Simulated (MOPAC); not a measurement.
# Single-point calculation, with input and output: C₂H₃FOSi

- system: C₂H₃FOSi, SMILES FC1=C[SiH2]O1
- method: PM3, closed shell, COSMO solvent toluene (MOPAC 23.2.5)

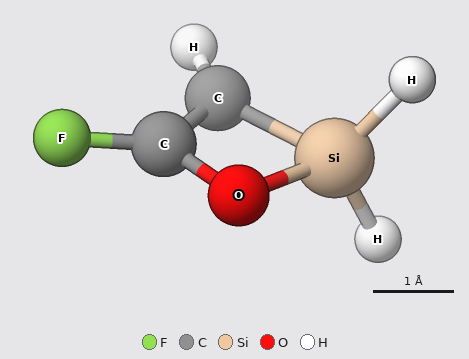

*The input geometry (ball-and-stick view, seen at a tilt).*

Bond lengths as drawn: C–C 1.36 Å, C–F 1.31 Å, C–H 1.08 Å, C–O 1.31 Å, C–Si 1.77 Å, H–Si 1.48 Å and O–Si 1.66 Å.

## Input file (job.mop)
```
PM3 1SCF EPS=2.37 THREADS=1 AUX(PRECISION=6)


F   1.07053 1 -0.08034 1 -0.01491 1
C   2.38391 1 -0.08234 1  0.03241 1
C   3.23151 1  0.97958 1  0.05972 1
Si  4.57999 1 -0.15998 1  0.11170 1
O   3.21127 1 -1.09142 1  0.06516 1
H   3.07562 1  2.04971 1  0.05080 1
H   5.32666 1 -0.10771 1  1.39198 1
H   5.41683 1 -0.11490 1 -1.11182 1
```

Command:
```bash
obabel -:"FC1=C[SiH2]O1" --gen3d -omop -xk "PM3 1SCF EPS=2.37 THREADS=1 AUX(PRECISION=6)" -O job.mop
mopac job.mop
```

## What the program printed
```
MOPAC v23.2.5
PM3 CALCULATION RESULTS

 *  PM3        - The PM3 Hamiltonian to be used
 *  EPS=2.37   - USE COSMO IMPLICIT SOLVATION MODEL
 *  1SCF       - DO 1 SCF AND THEN STOP
 *  THREADS=1  - MULTI-THREADING NOT USED
 *  AUX        - OUTPUT AUXILIARY INFORMATION
PM3 1SCF EPS=2.37 THREADS=1 AUX(PRECISION=6)

   ATOM   CHEMICAL          X               Y               Z
  NUMBER   SYMBOL      (ANGSTROMS)     (ANGSTROMS)     (ANGSTROMS)

     1       F          1.07053000  *  -0.08034000  *  -0.01491000  *
     2       C          2.38391000  *  -0.08234000  *   0.03241000  *
     3       C          3.23151000  *   0.97958000  *   0.05972000  *
     4      Si          4.57999000  *  -0.15998000  *   0.11170000  *
     5       O          3.21127000  *  -1.09142000  *   0.06516000  *
     6       H          3.07562000  *   2.04971000  *   0.05080000  *
     7       H          5.32666000  *  -0.10771000  *   1.39198000  *
     8       H          5.41683000  *  -0.11490000  *  -1.11182000  *

          CARTESIAN COORDINATES

    NO.       ATOM           X           Y           Z

     1         F          1.0705     -0.0803     -0.0149
     2         C          2.3839     -0.0823      0.0324
     3         C          3.2315      0.9796      0.0597
     4        Si          4.5800     -0.1600      0.1117
     5         O          3.2113     -1.0914      0.0652
     6         H          3.0756      2.0497      0.0508
     7         H          5.3267     -0.1077      1.3920
     8         H          5.4168     -0.1149     -1.1118

           Empirical Formula: C2 H3 O F Si  =     8 atoms

      MOLECULAR POINT GROUP   :   Cs

      RHF CALCULATION, NO. OF DOUBLY OCCUPIED LEVELS = 14

 -------------------------------------------------------------------------------
 PM3 1SCF EPS=2.37 THREADS=1 AUX(PRECISION=6)

     1SCF WAS SPECIFIED, SO BFGS WAS NOT USED
     SCF FIELD WAS ACHIEVED

                              PM3 CALCULATION

          FINAL HEAT OF FORMATION =        -45.91802 KCAL/MOL =    -192.12101 KJ/MOL
          VAN DER WAALS AREA      =        114.40 SQUARE ANGSTROMS

          DIELECTRIC ENERGY       =         -0.05045 EV
          COSMO AREA              =        114.40 SQUARE ANGSTROMS
          COSMO VOLUME            =        103.53 CUBIC ANGSTROMS

          IONIZATION POTENTIAL    =          8.929637 EV
          HOMO LUMO ENERGIES (EV) =         -8.930  0.111
          NO. OF FILLED LEVELS    =         14
          MOLECULAR WEIGHT        =         90.1290         POINT GROUP:  Cs

          MOLECULAR DIMENSIONS (Angstroms)

            Atom       Atom       Distance
            H     7    F     1     4.48271
            H     6    O     5     3.14039
            H     8    H     7     2.40538

          SCF CALCULATIONS        =          2

          WALL-CLOCK TIME         =      0.008 SECONDS
          COMPUTATION TIME        =      0.006 SECONDS

   ATOM   CHEMICAL          X               Y               Z
  NUMBER   SYMBOL      (ANGSTROMS)     (ANGSTROMS)     (ANGSTROMS)

     1       F          1.07053000  *  -0.08034000  *  -0.01491000  *
     2       C          2.38391000  *  -0.08234000  *   0.03241000  *
     3       C          3.23151000  *   0.97958000  *   0.05972000  *
     4      Si          4.57999000  *  -0.15998000  *   0.11170000  *
     5       O          3.21127000  *  -1.09142000  *   0.06516000  *
     6       H          3.07562000  *   2.04971000  *   0.05080000  *
     7       H          5.32666000  *  -0.10771000  *   1.39198000  *
     8       H          5.41683000  *  -0.11490000  *  -1.11182000  *

                             CARTESIAN COORDINATES

   1    F        1.070530000    -0.080340000    -0.014910000
   2    C        2.383910000    -0.082340000     0.032410000
   3    C        3.231510000     0.979580000     0.059720000
   4   Si        4.579990000    -0.159980000     0.111700000
   5    O        3.211270000    -1.091420000     0.065160000
   6    H        3.075620000     2.049710000     0.050800000
   7    H        5.326660000    -0.107710000     1.391980000
   8    H        5.416830000    -0.114900000    -1.111820000

           Empirical Formula: C2 H3 O F Si  =     8 atoms

      MOLECULAR POINT GROUP   :   Cs

                  EIGENVALUES
 -39.62982 -29.58197 -24.96581 -19.71970 -18.45804 -17.98891 -17.35648 -16.11243
 -15.02816 -14.59857 -12.42027 -11.10517 -10.83848  -8.92964   0.11073   0.73618
   1.06107   1.78028   2.67578   2.71095   4.61712   5.56332   6.20816

              NET ATOMIC CHARGES AND DIPOLE CONTRIBUTIONS

  ATOM NO.   TYPE          CHARGE      No. of ELECS.   s-Pop       p-Pop
    1          F          -0.062674        7.0627     1.74038     5.32230
    2          C           0.255413        3.7446     1.15273     2.59186
    3          C          -0.573809        4.5738     1.25169     3.32212
    4         Si           0.780023        3.2200     0.91420     2.30577
    5          O          -0.375990        6.3760     1.77530     4.60069
    6          H           0.127809        0.8722     0.87219
    7          H          -0.075359        1.0754     1.07536
    8          H          -0.075413        1.0754     1.07541
 DIPOLE           X         Y         Z       TOTAL
 POINT-CHG.     3.054    -0.066     0.111     3.057
 HYBRID        -0.697     0.066    -0.026     0.701
 SUM            2.356     0.000     0.084     2.358

          ATOMIC ORBITAL ELECTRON POPULATIONS

     Atom    s        px        py        pz
    1  F   1.74038   1.39784   1.97290   1.95155
    2  C   1.15273   0.79886   0.86741   0.92559
    3  C   1.25169   1.04309   1.03521   1.24381
    4 Si   0.91420   0.79484   0.62808   0.88285
    5  O   1.77530   1.29078   1.45673   1.85318
    6  H   0.87219
    7  H   1.07536
    8  H   1.07541

 *                    *
 * JOB ENDED NORMALLY *
 *                    *

 TOTAL JOB TIME:             0.02 SECONDS

 == MOPAC DONE ==
```

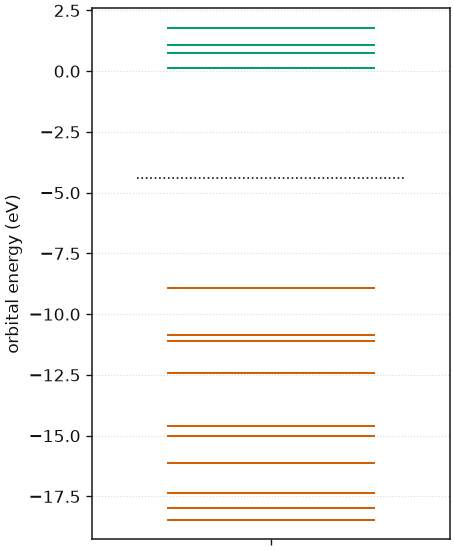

*Orbital energies near the frontier; the dotted line parts filled from empty levels, and levels within 0.02 eV of each other stand side by side.*

Highest filled −8.93 eV, lowest empty 0.11 eV, 9.04 eV apart.

## Key numbers

| quantity | value |
| --- | --- |
| outcome | converged |
| heat of formation | −45.92 kcal/mol |
| basis functions | 23 |
| HOMO | −8.93 eV |
| LUMO | 0.11 eV |
| dipole moment | 2.36 D |
| hardware | 1 thread of AMD EPYC (Zen 5), 64 GiB of memory available, shared host |
| peak memory | 0.12 GiB |

## Notes

MOPAC's energies along a path are heats of formation.
